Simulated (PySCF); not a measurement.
**Geometry relaxation, with input and output: CH7NOSi**

The run: geometry relaxation of CH7NOSi. Method and program: PBE0-D3(BJ)/def2-SVPD geometry optimisation, gas phase (PySCF 2.14.0).

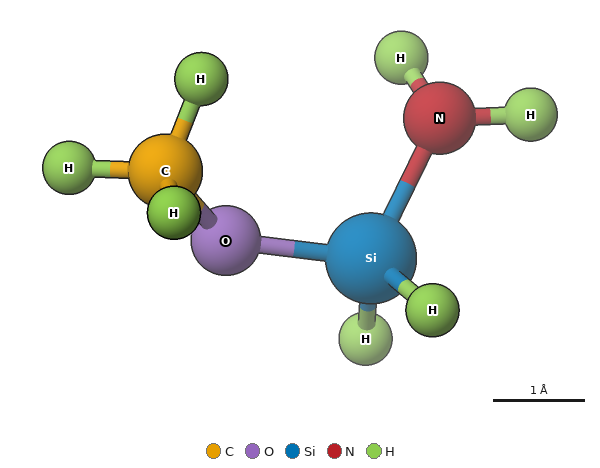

*The input geometry (ball-and-stick view, seen at a tilt).*

Bond lengths as drawn: C–H 1.09 Å, C–O 1.39 Å, H–N 1.01 Å, H–Si 1.46 Å, N–Si 1.73 Å and O–Si 1.62 Å.

Input:
```
{"job": {"xc": "PBE0", "basis": "def2-SVPD", "d3": "d3bj", "grid": 2, "kind": "geom"}, "charge": 0, "multiplicity": 1}
C     -0.030983     1.216095     1.253058
O     -0.764326     0.143077     0.750038
Si    -0.257414    -1.069712    -0.199581
N      0.460275    -0.423314    -1.632745
H      0.673429     0.875243     2.016427
H     -0.729701     1.923131     1.704221
H      0.529466     1.718118     0.461304
H     -1.533351    -1.767707    -0.315385
H      0.821698    -1.867978     0.384240
H     -0.029347     0.312630    -2.119254
H      0.860254    -1.059581    -2.302323
```

The first line tells a small driver script what to run in PySCF; the rest is the geometry in Å.

Run on 1 CPU thread, shared host.

Launch command:
```bash
OMP_NUM_THREADS=1 python <driver script> task.json out
```

The program's output:
```
step   0  E = -461.31569009  max force = 0.018358
step   1  E = -461.32026075  max force = 0.003078
step   2  E = -461.32067200  max force = 0.002121
step   3  E = -461.32107962  max force = 0.003624
step   4  E = -461.32141144  max force = 0.004075
step   5  E = -461.32191088  max force = 0.003551
step   6  E = -461.32223500  max force = 0.003563
step   7  E = -461.32245700  max force = 0.001906
step   8  E = -461.32253918  max force = 0.001408
step   9  E = -461.32260381  max force = 0.001014
step  10  E = -461.32263474  max force = 0.001102
step  11  E = -461.32266062  max force = 0.000861
step  12  E = -461.32268622  max force = 0.000979
step  13  E = -461.32270528  max force = 0.000683
step  14  E = -461.32271368  max force = 0.000480
step  15  E = -461.32271658  max force = 0.000365
optimisation converged
```

Trajectory as extended XYZ (Å, eV, eV/Å), 9 of the 16 frames kept, from step=0 to step=15:
```
11
Properties=species:S:1:pos:R:3:forces:R:3 step=0 energy=-12553.03932
C    -0.0310    1.2161    1.2531   -0.0279  -0.0980  -0.0052
O    -0.7643    0.1431    0.7500   -0.5033   0.9440   0.7582
Si   -0.2574   -1.0697   -0.1996    0.2703  -0.2943  -0.6953
N     0.4603   -0.4233   -1.6327   -0.1515   0.1378  -0.0234
H     0.6734    0.8752    2.0164    0.2385  -0.0053   0.2610
H    -0.7297    1.9231    1.7042   -0.0834   0.2150   0.1247
H     0.5295    1.7181    0.4613    0.1961   0.2316  -0.1995
H    -1.5333   -1.7677   -0.3154   -0.3884  -0.6322  -0.2473
H     0.8217   -1.8680    0.3842    0.3057  -0.4886   0.3089
H    -0.0294    0.3126   -2.1193   -0.1420   0.1371  -0.1441
H     0.8602   -1.0596   -2.3023    0.2858  -0.1472  -0.1380
11
Properties=species:S:1:pos:R:3:forces:R:3 step=2 energy=-12553.17489
C     0.0269    1.2168    1.2578    0.0672   0.0097  -0.0057
O    -0.8044    0.1883    0.7903   -0.1091  -0.0491   0.0085
Si   -0.3136   -1.0584   -0.1993    0.0445  -0.0033   0.0130
N     0.3698   -0.3843   -1.6427   -0.0828  -0.0531  -0.0256
H     0.7469    0.8413    2.0048    0.0047   0.0040   0.0040
H    -0.6005    1.9818    1.7364    0.0027  -0.0052  -0.0015
H     0.5934    1.6881    0.4376    0.0038   0.0056   0.0044
H    -1.5462   -1.8790   -0.3704   -0.0320   0.0583   0.0075
H     0.7612   -1.8905    0.4227    0.0297   0.0109  -0.0342
H    -0.1879    0.2526   -2.1987    0.0016  -0.0221  -0.0234
H     0.9551   -0.9561   -2.2387    0.0697   0.0443   0.0531
11
Properties=species:S:1:pos:R:3:forces:R:3 step=4 energy=-12553.19501
C     0.0321    1.1944    1.2558   -0.0007  -0.0136   0.0165
O    -0.8494    0.1970    0.8006    0.0623   0.1434   0.0973
Si   -0.3422   -1.0359   -0.1953    0.0912  -0.0718  -0.1107
N     0.3294   -0.3911   -1.6543   -0.2095   0.0258  -0.0176
H     0.7506    0.7864    1.9872    0.0034   0.0091   0.0091
H    -0.5530    1.9824    1.7484   -0.0163   0.0079   0.0023
H     0.6009    1.6424    0.4249    0.0047   0.0219  -0.0043
H    -1.5833   -1.8443   -0.3317    0.0095  -0.0483  -0.0533
H     0.7840   -1.8179    0.3981   -0.0407  -0.0554   0.0425
H    -0.2380    0.1576   -2.2876    0.0188  -0.0195  -0.0263
H     1.0696   -0.8706   -2.1462    0.0774   0.0005   0.0445
11
Properties=species:S:1:pos:R:3:forces:R:3 step=6 energy=-12553.21742
C     0.0561    1.1859    1.2686   -0.1183  -0.0485  -0.0165
O    -0.8666    0.2218    0.8166    0.1832   0.0304   0.0253
Si   -0.3753   -1.0139   -0.2001   -0.0332   0.0554  -0.0006
N     0.2549   -0.4399   -1.6983   -0.0412  -0.0583  -0.0488
H     0.7785    0.7456    1.9774    0.0115   0.0079   0.0003
H    -0.4956    1.9821    1.7866    0.0001   0.0053   0.0025
H     0.6153    1.6348    0.4306    0.0082   0.0193   0.0022
H    -1.6168   -1.8184   -0.3365    0.0158  -0.0262  -0.0353
H     0.7667   -1.7663    0.4013   -0.0373  -0.0233   0.0431
H    -0.3073   -0.0631   -2.4476   -0.0151   0.0200   0.0161
H     1.1908   -0.6680   -1.9987    0.0263   0.0179   0.0118
11
Properties=species:S:1:pos:R:3:forces:R:3 step=8 energy=-12553.22569
C     0.0687    1.1971    1.2720   -0.0298   0.0051  -0.0030
O    -0.8372    0.2209    0.8285    0.0263  -0.0384  -0.0536
Si   -0.3849   -1.0190   -0.2036   -0.0463   0.0443   0.0640
N     0.2407   -0.4940   -1.7187    0.0724  -0.0675  -0.0132
H     0.8349    0.7649    1.9394    0.0063  -0.0013  -0.0043
H    -0.4866    1.9607    1.8345    0.0052  -0.0060   0.0059
H     0.5803    1.6939    0.4293   -0.0025  -0.0049   0.0009
H    -1.6399   -1.7947   -0.3726   -0.0050   0.0148   0.0078
H     0.7192   -1.8015    0.4289    0.0059   0.0035  -0.0120
H    -0.3165   -0.1656   -2.4931   -0.0224   0.0278   0.0189
H     1.2220   -0.5622   -1.9449   -0.0102   0.0227  -0.0114
11
Properties=species:S:1:pos:R:3:forces:R:3 step=9 energy=-12553.22745
C     0.0705    1.2023    1.2674    0.0239   0.0184   0.0093
O    -0.8255    0.2171    0.8302   -0.0411  -0.0178  -0.0316
Si   -0.3877   -1.0254   -0.2018   -0.0074   0.0113   0.0353
N     0.2467   -0.5160   -1.7185    0.0380  -0.0521  -0.0135
H     0.8625    0.7760    1.9086    0.0005  -0.0026  -0.0042
H    -0.4843    1.9460    1.8564    0.0017  -0.0063   0.0036
H     0.5524    1.7225    0.4212   -0.0058  -0.0049  -0.0009
H    -1.6540   -1.7792   -0.3817   -0.0034   0.0093   0.0069
H     0.6992   -1.8265    0.4373    0.0090   0.0072  -0.0127
H    -0.3123   -0.1789   -2.4882   -0.0072   0.0263   0.0125
H     1.2330   -0.5373   -1.9310   -0.0082   0.0112  -0.0047
11
Properties=species:S:1:pos:R:3:forces:R:3 step=11 energy=-12553.22900
C     0.0704    1.2060    1.2580    0.0298  -0.0042   0.0093
O    -0.8243    0.2170    0.8267   -0.0443   0.0303   0.0095
Si   -0.3922   -1.0314   -0.1976    0.0313  -0.0185  -0.0159
N     0.2571   -0.5403   -1.7149   -0.0375  -0.0202  -0.0170
H     0.8900    0.7782    1.8627   -0.0004  -0.0008  -0.0019
H    -0.4756    1.9266    1.8824   -0.0012  -0.0004   0.0009
H     0.5162    1.7512    0.4081   -0.0026   0.0037   0.0003
H    -1.6692   -1.7645   -0.3839    0.0030  -0.0085  -0.0015
H     0.6827   -1.8448    0.4453    0.0018   0.0047   0.0051
H    -0.2998   -0.1657   -2.4691    0.0105   0.0162   0.0001
H     1.2452   -0.5318   -1.9178    0.0096  -0.0023   0.0110
11
Properties=species:S:1:pos:R:3:forces:R:3 step=13 energy=-12553.23021
C     0.0713    1.2054    1.2499   -0.0141  -0.0264   0.0047
O    -0.8391    0.2322    0.8107    0.0170   0.0351  -0.0001
Si   -0.3998   -1.0295   -0.1969    0.0092  -0.0131  -0.0084
N     0.2594   -0.5688   -1.7197   -0.0340   0.0135  -0.0142
H     0.9036    0.7569    1.8212    0.0029   0.0012   0.0006
H    -0.4569    1.9083    1.9087    0.0004   0.0037   0.0013
H     0.4977    1.7737    0.4054    0.0019   0.0069   0.0008
H    -1.6763   -1.7637   -0.3809    0.0043  -0.0116  -0.0021
H     0.6740   -1.8306    0.4628   -0.0040  -0.0012   0.0089
H    -0.2849   -0.1530   -2.4619    0.0037  -0.0022  -0.0040
H     1.2515   -0.5302   -1.8996    0.0128  -0.0059   0.0124
11
Properties=species:S:1:pos:R:3:forces:R:3 step=15 energy=-12553.23052
C     0.0727    1.2053    1.2529   -0.0100  -0.0044   0.0059
O    -0.8443    0.2473    0.7954    0.0156  -0.0012  -0.0188
Si   -0.4023   -1.0240   -0.2009   -0.0114   0.0031   0.0128
N     0.2556   -0.5818   -1.7298    0.0096   0.0075   0.0037
H     0.8987    0.7415    1.8213    0.0009  -0.0001  -0.0010
H    -0.4519    1.9036    1.9196    0.0010  -0.0005   0.0012
H     0.5079    1.7835    0.4194   -0.0003   0.0003   0.0003
H    -1.6741   -1.7677   -0.3792   -0.0012   0.0017   0.0011
H     0.6726   -1.8121    0.4728    0.0002  -0.0005  -0.0017
H    -0.2842   -0.1675   -2.4760   -0.0039  -0.0047  -0.0008
H     1.2499   -0.5275   -1.8958   -0.0005  -0.0011  -0.0027
```

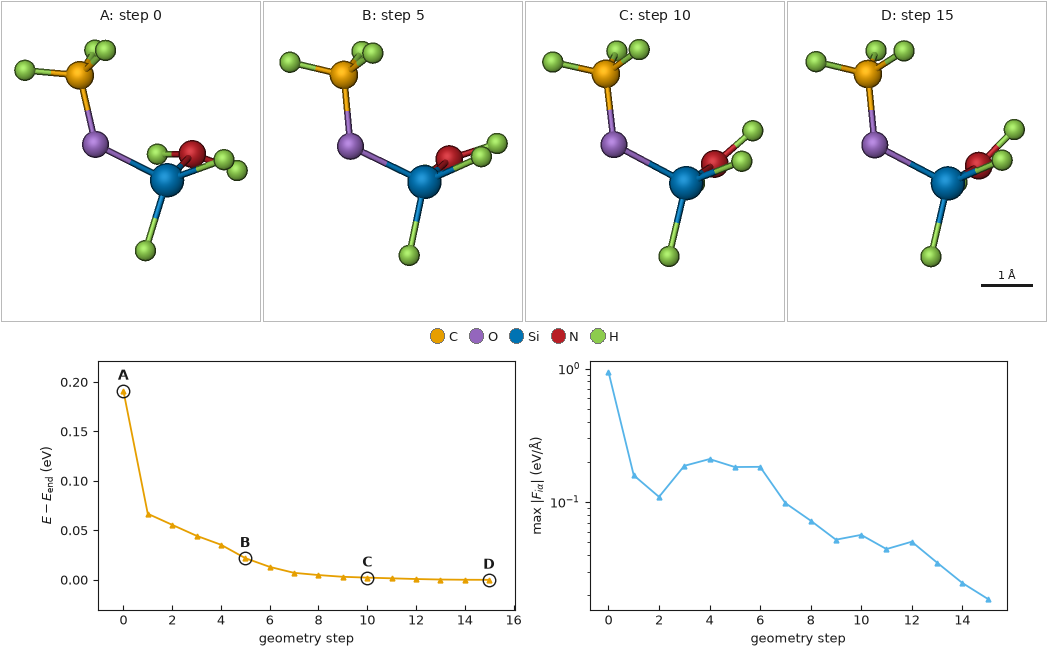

*Frames of the relaxation (ball-and-stick view, seen at a tilt) above the curves, on which the letters mark them (steps are counted from 0).*

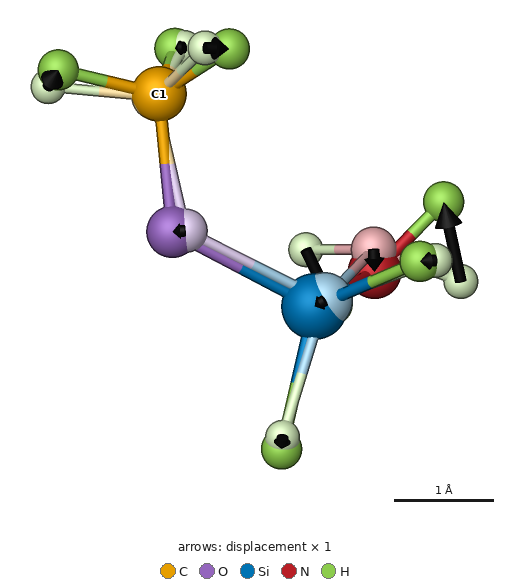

*Start (faint) and end (solid) with the displacements as black arrows, at true length (ball-and-stick view, seen at a tilt). The two geometries are laid on each other by the best rigid fit.*

Over 15 geometry steps the energy falls by 0.191 eV. Largest force component: 0.94 eV/Å at the start, 0.019 eV/Å at the end. H11 moves most after the best rigid fit: 0.84 Å. Largest moves by element: H 0.84 Å, N 0.23 Å, O 0.13 Å, Si 0.12 Å, C 0.05 Å. Among the contacts that change: O2–Si3 1.622 → 1.675 Å, Si3–H9 1.464 → 1.493 Å, Si3–H8 1.459 → 1.484 Å, C1–H5 1.093 → 1.105 Å. Among the angles that change: N4–Si3–H8 118.4° → 110.5°, O2–Si3–N4 109.6° → 115.7°, C1–O2–Si3 128.5° → 122.7°. (Atoms are counted from 1 in the order of the input.)

Summary:

```csv
quantity,value
outcome,converged
total energy,−461.322717 hartree
dipole moment,1.97 D
point group,C1
wall time,2 min
peak memory,0.6 GiB
```

Hardware used: one thread of Arm Neoverse V1. The machine was shared with other jobs.
